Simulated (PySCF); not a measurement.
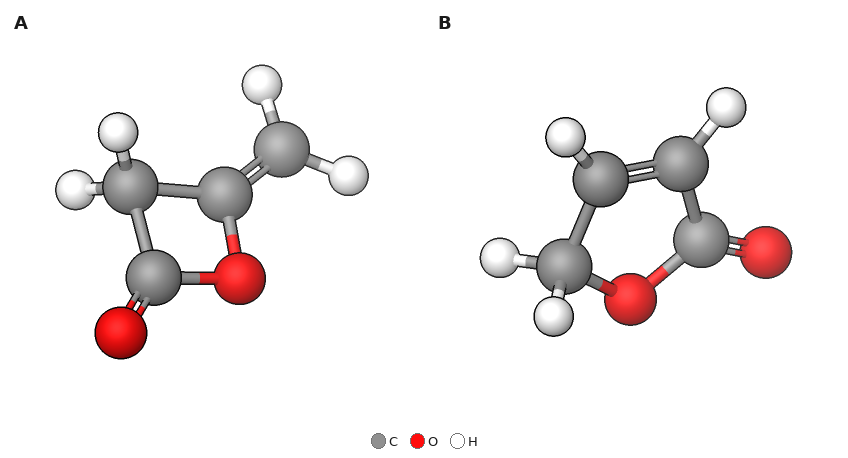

2 stationary structures of one formula. Geometries: PBE0-D3(BJ)/def2-TZVP. Electronic energies: PBE0-D3(BJ)/def2-TZVP (PySCF 2.14.0), without zero-point energy. No frequency run is at hand to confirm each as a minimum.

**Are they conformers, stereoisomers or constitutional isomers?**

They are constitutional isomers of C4H4O2: A `C=C1CC(=O)O1`, B `O=C1C=CCO1`.

**Which is lowest in energy, and by how much?**

B is lowest; A lies 0.744 eV above it.

Of two timed runs behind this (PBE0-D3(BJ)/def2-TZVP geometry optimisation), the shorter took 95 s of wall time and the longer 1.7 min, on one thread of Arm Neoverse V1 or Arm Neoverse V2. Shared hosts.
